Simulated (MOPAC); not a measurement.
Property calculation, with input and output: CH6F2OSi2 (part 1 of 2)

CH6F2OSi2, computed with PM7, closed shell, dispersion built in (MOPAC 23.2.5).

The geometry was optimised with PM7.

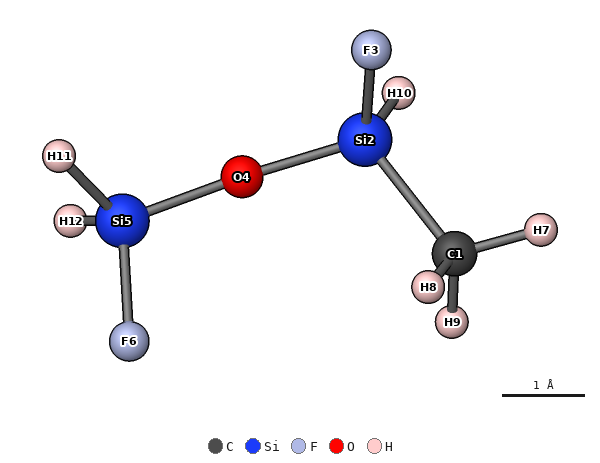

**Figure 1.** The structure as given in the input (ball-and-stick view, seen at a tilt; atoms are numbered from 1 in the order of the input). Bond lengths as drawn: C–H 1.11 Å, C–Si 1.85 Å, F–Si 1.57 Å, H–Si 1.46 Å and O–Si 1.57 to 1.58 Å.

Input (calc.mop):
```
PM7 PRTINT 1SCF LOCALIZE THREADS=1 AUX(PRECISION=6)
CH6F2OSi2

C     -1.663608 1    -1.062238 1    -0.109117 1
Si    -0.334486 1    -0.459489 1     1.032296 1
F     -0.958360 1     0.643183 1     1.967281 1
O      0.837175 1     0.236150 1     0.230755 1
Si     1.845321 1     1.044999 1    -0.667739 1
F      1.280667 1     1.031989 1    -2.137406 1
H     -2.522110 1    -1.518474 1     0.420718 1
H     -2.064430 1    -0.214887 1    -0.707041 1
H     -1.289313 1    -1.814229 1    -0.831263 1
H      0.200604 1    -1.549814 1     1.847813 1
H      1.959499 1     2.432011 1    -0.213655 1
H      3.153964 1     0.389654 1    -0.657680 1
```

Run as:
```bash
mopac calc.mop
```

The program's output:
```
MOPAC v23.2.5
PM7 CALCULATION RESULTS

 *  PM7        - The PM7 Hamiltonian to be used
 *  1SCF       - DO 1 SCF AND THEN STOP
 *  THREADS=1  - MULTI-THREADING NOT USED
 *  PRTINT     - INTERATOMIC DISTANCES TO BE PRINTED
 *  AUX        - OUTPUT AUXILIARY INFORMATION
 *  LOCALIZE   - LOCALIZED ORBITALS TO BE PRINTED
PM7 PRTINT 1SCF LOCALIZE THREADS=1 AUX(PRECISION=6)
 CH6F2OSi2

   ATOM   CHEMICAL          X               Y               Z
  NUMBER   SYMBOL      (ANGSTROMS)     (ANGSTROMS)     (ANGSTROMS)

     1       C         -1.66360800  *  -1.06223800  *  -0.10911700  *
     2      Si         -0.33448600  *  -0.45948900  *   1.03229600  *
     3       F         -0.95836000  *   0.64318300  *   1.96728100  *
     4       O          0.83717500  *   0.23615000  *   0.23075500  *
     5      Si          1.84532100  *   1.04499900  *  -0.66773900  *
     6       F          1.28066700  *   1.03198900  *  -2.13740600  *
     7       H         -2.52211000  *  -1.51847400  *   0.42071800  *
     8       H         -2.06443000  *  -0.21488700  *  -0.70704100  *
     9       H         -1.28931300  *  -1.81422900  *  -0.83126300  *
    10       H          0.20060400  *  -1.54981400  *   1.84781300  *
    11       H          1.95949900  *   2.43201100  *  -0.21365500  *
    12       H          3.15396400  *   0.38965400  *  -0.65768000  *

          CARTESIAN COORDINATES

    NO.       ATOM           X           Y           Z

     1         C         -1.6636     -1.0622     -0.1091
     2        Si         -0.3345     -0.4595      1.0323
     3         F         -0.9584      0.6432      1.9673
     4         O          0.8372      0.2361      0.2308
     5        Si          1.8453      1.0450     -0.6677
     6         F          1.2807      1.0320     -2.1374
     7         H         -2.5221     -1.5185      0.4207
     8         H         -2.0644     -0.2149     -0.7070
     9         H         -1.2893     -1.8142     -0.8313
    10         H          0.2006     -1.5498      1.8478
    11         H          1.9595      2.4320     -0.2137
    12         H          3.1540      0.3897     -0.6577

           Empirical Formula: C H6 O Si2 F2  =    12 atoms

      MOLECULAR POINT GROUP   :   C1

      RHF CALCULATION, NO. OF DOUBLY OCCUPIED LEVELS = 19

            INTERATOMIC DISTANCES

                  C  1      Si  2       F  3       O  4      Si  5       F  6
 ------------------------------------------------------------------------------
     C    1   0.000000
    Si    2   1.852753   0.000000
     F    3   2.777996   1.574580   0.000000
     O    4   2.838175   1.580877   2.530839   0.000000
    Si    5   4.130991   3.147247   3.868516   1.574130   0.000000
     F    6   4.143489   3.857491   4.691787   2.537367   1.574460   0.000000
     H    7   1.107205   2.506227   3.083818   3.794679   5.179825   5.244995
     H    8   1.111834   2.465325   3.018555   3.082565   4.107920   3.845818
     H    9   1.107737   2.493966   3.739018   3.139090   4.245922   4.051143
     H   10   2.746378   1.462942   2.483285   2.491940   3.970661   4.869724
     H   11   5.034641   3.895579   4.058360   2.505777   1.463910   2.474205
     H   12   5.061414   3.968167   4.885274   2.486039   1.463600   2.472130

                  H  7       H  8       H  9       H 10       H 11       H 12
 ------------------------------------------------------------------------------
     H    7   0.000000
     H    8   1.783438   0.000000
     H    9   1.781773   1.781609   0.000000
     H   10   3.074208   3.666018   3.076884   0.000000
     H   11   6.007793   4.841643   5.382079   4.816461   0.000000
     H   12   6.084547   5.253527   4.962856   4.331439   2.407307   0.000000

 -------------------------------------------------------------------------------
 PM7 PRTINT 1SCF LOCALIZE THREADS=1 AUX(PRECISION=6)
 CH6F2OSi2

     1SCF WAS SPECIFIED, SO BFGS WAS NOT USED
     SCF FIELD WAS ACHIEVED

                              PM7 CALCULATION

          FINAL HEAT OF FORMATION =       -316.57276 KCAL/MOL =   -1324.54043 KJ/MOL

          COSMO AREA              =        152.07 SQUARE ANGSTROMS
          COSMO VOLUME            =        149.64 CUBIC ANGSTROMS

          IONIZATION POTENTIAL    =         11.658567 EV
          HOMO LUMO ENERGIES (EV) =        -11.659  0.046
          NO. OF FILLED LEVELS    =         19
          MOLECULAR WEIGHT        =        128.2256         POINT GROUP:  C1

          MOLECULAR DIMENSIONS (Angstroms)

            Atom       Atom       Distance
            H    12    H     7     6.08455
            H    10    F     6     4.16485
            F     3    H     9     3.40844

          SCF CALCULATIONS        =          1

          WALL-CLOCK TIME         =      0.016 SECONDS
          COMPUTATION TIME        =      0.018 SECONDS

   ATOM   CHEMICAL          X               Y               Z
  NUMBER   SYMBOL      (ANGSTROMS)     (ANGSTROMS)     (ANGSTROMS)

     1       C         -1.66360800  *  -1.06223800  *  -0.10911700  *
     2      Si         -0.33448600  *  -0.45948900  *   1.03229600  *
     3       F         -0.95836000  *   0.64318300  *   1.96728100  *
     4       O          0.83717500  *   0.23615000  *   0.23075500  *
     5      Si          1.84532100  *   1.04499900  *  -0.66773900  *
     6       F          1.28066700  *   1.03198900  *  -2.13740600  *
     7       H         -2.52211000  *  -1.51847400  *   0.42071800  *
     8       H         -2.06443000  *  -0.21488700  *  -0.70704100  *
     9       H         -1.28931300  *  -1.81422900  *  -0.83126300  *
    10       H          0.20060400  *  -1.54981400  *   1.84781300  *
    11       H          1.95949900  *   2.43201100  *  -0.21365500  *
    12       H          3.15396400  *   0.38965400  *  -0.65768000  *

                             CARTESIAN COORDINATES

   1    C       -1.663608000    -1.062238000    -0.109117000
   2   Si       -0.334486000    -0.459489000     1.032296000
   3    F       -0.958360000     0.643183000     1.967281000
   4    O        0.837175000     0.236150000     0.230755000
   5   Si        1.845321000     1.044999000    -0.667739000
   6    F        1.280667000     1.031989000    -2.137406000
   7    H       -2.522110000    -1.518474000     0.420718000
   8    H       -2.064430000    -0.214887000    -0.707041000
   9    H       -1.289313000    -1.814229000    -0.831263000
  10    H        0.200604000    -1.549814000     1.847813000
  11    H        1.959499000     2.432011000    -0.213655000
  12    H        3.153964000     0.389654000    -0.657680000

            INTERATOMIC DISTANCES

                  C  1      Si  2       F  3       O  4      Si  5       F  6
 ------------------------------------------------------------------------------
     C    1   0.000000
    Si    2   1.852753   0.000000
     F    3   2.777996   1.574580   0.000000
     O    4   2.838175   1.580877   2.530839   0.000000
    Si    5   4.130991   3.147247   3.868516   1.574130   0.000000
     F    6   4.143489   3.857491   4.691787   2.537367   1.574460   0.000000
     H    7   1.107205   2.506227   3.083818   3.794679   5.179825   5.244995
     H    8   1.111834   2.465325   3.018555   3.082565   4.107920   3.845818
     H    9   1.107737   2.493966   3.739018   3.139090   4.245922   4.051143
     H   10   2.746378   1.462942   2.483285   2.491940   3.970661   4.869724
     H   11   5.034641   3.895579   4.058360   2.505777   1.463910   2.474205
     H   12   5.061414   3.968167   4.885274   2.486039   1.463600   2.472130

                  H  7       H  8       H  9       H 10       H 11       H 12
 ------------------------------------------------------------------------------
     H    7   0.000000
     H    8   1.783438   0.000000
     H    9   1.781773   1.781609   0.000000
     H   10   3.074208   3.666018   3.076884   0.000000
     H   11   6.007793   4.841643   5.382079   4.816461   0.000000
     H   12   6.084547   5.253527   4.962856   4.331439   2.407307   0.000000

           Empirical Formula: C H6 O Si2 F2  =    12 atoms

      MOLECULAR POINT GROUP   :   C1

                  EIGENVALUES
 -40.21770 -40.13835 -30.78858 -25.45751 -18.66792 -17.10466 -16.57692 -16.31743
 -16.12854 -15.89610 -15.68963 -14.94083 -14.45779 -14.21609 -14.14930 -13.51300
 -13.35125 -12.08500 -11.65857   0.04604   0.88592   1.14629   1.94063   2.26692
   2.53424   5.47744   5.48908   5.85222   6.61104   7.24961  22.80776  22.92901
  23.20630  23.72780  23.86844  23.96620  24.58912  25.00241  25.07379  25.72165

              NET ATOMIC CHARGES AND DIPOLE CONTRIBUTIONS

  ATOM NO.   TYPE          CHARGE      No. of ELECS.   s-Pop       p-Pop       d-Pop
    1          C          -0.542745        4.5427     1.04049     3.50226
    2         Si           0.546409        3.4536     0.82522     2.31258     0.31580
    3          F          -0.326273        7.3263     1.92159     5.40468
    4          O          -0.646619        6.6466     1.57447     5.07215
    5         Si           0.480743        3.5193     0.88162     2.35403     0.28361
    6          F          -0.347356        7.3474     1.92163     5.42573
    7          H           0.176026        0.8240     0.82397
    8          H           0.180870        0.8191     0.81913
    9          H           0.174892        0.8251     0.82511
   10          H           0.115221        0.8848     0.88478
   11          H           0.095722        0.9043     0.90428
   12          H           0.093109        0.9069     0.90689
 DIPOLE           X         Y         Z       TOTAL
 POINT-CHG.     1.899    -2.047     0.892     2.931
 HYBRID        -1.323     0.706    -0.868     1.732
 SUM            0.576    -1.341     0.024     1.459

          ATOMIC ORBITAL ELECTRON POPULATIONS

     Atom    s        px        py        pz      x^2-y^2     xz        z^2       yz        xy
    1  C   1.04049   1.15800   1.17902   1.16523
    2 Si   0.82522   0.74409   0.77078   0.79771   0.05879   0.07466   0.04651   0.07003   0.06581
    3  F   1.92159   1.87679   1.72315   1.80474
    4  O   1.57447   1.63244   1.73208   1.70764
    5 Si   0.88162   0.80618   0.99290   0.55495   0.05392   0.05805   0.07406   0.05609   0.04147
    6  F   1.92163   1.87847   1.94370   1.60355
    7  H   0.82397
    8  H   0.81913
    9  H   0.82511
   10  H   0.88478
   11  H   0.90428
   12  H   0.90689

          NUMBER OF ITERATIONS =  14
          LOCALIZATION VALUE =  13.352701258

  NUMBER OF CENTERS  LMO ENERGY     COMPOSITION OF ORBITALS
                                    (AS PERCENT OF THE LMO)

   1    1.0233        -35.52930   F  3 98.85   SI 2  1.13
   2    1.0236        -35.51170   F  6 98.84   SI 5  1.15
   3    1.6301        -24.05315   O  4 74.48   SI 5 24.20   SI 2  1.25
   4    1.6368        -23.96006   O  4 74.27   SI 2 24.31   SI 5  1.32
   5    1.6195        -20.22421   F  6 74.28   SI 5 25.63
   6    1.6456        -20.00847   F  3 73.27   SI 2 26.60
   7    2.0064        -16.90457   C  1 57.38   H  7 41.11   SI 2  1.34
   8    2.0077        -16.86904   C  1 57.32   H  9 41.16   SI 2  1.37
   9    2.0126        -16.75281   C  1 57.42   H  8 40.86   SI 2  1.57
  10    1.9927        -15.79040   C  1 54.18   SI 2 45.64
  11    1.0520        -15.50313   F  6 97.48   SI 5  2.08
  12    1.0742        -15.49742   F  6 96.43   SI 5  3.25
  13    1.0564        -15.35799   F  3 97.27   SI 2  2.27
  14    1.0730        -15.35201   F  3 96.49   SI 2  3.15
  15    1.9863        -15.13981   SI 5 55.16   H 12 44.63
  16    1.9771        -15.10375   SI 2 56.33   H 10 43.41
  17    1.9838        -15.10373   SI 5 55.32   H 11 44.50
  18    1.2003        -14.38433   O  4 91.10   SI 5  4.63   SI 2  3.16
  19    1.1806        -14.30927   O  4 91.90   SI 2  4.14   SI 5  2.80

                     LOCALIZED ORBITALS

    ROOT NO.    1           2           3           4           5           6

           -35.52930   -35.51170   -24.05315   -23.96006   -20.22421   -20.00847
```
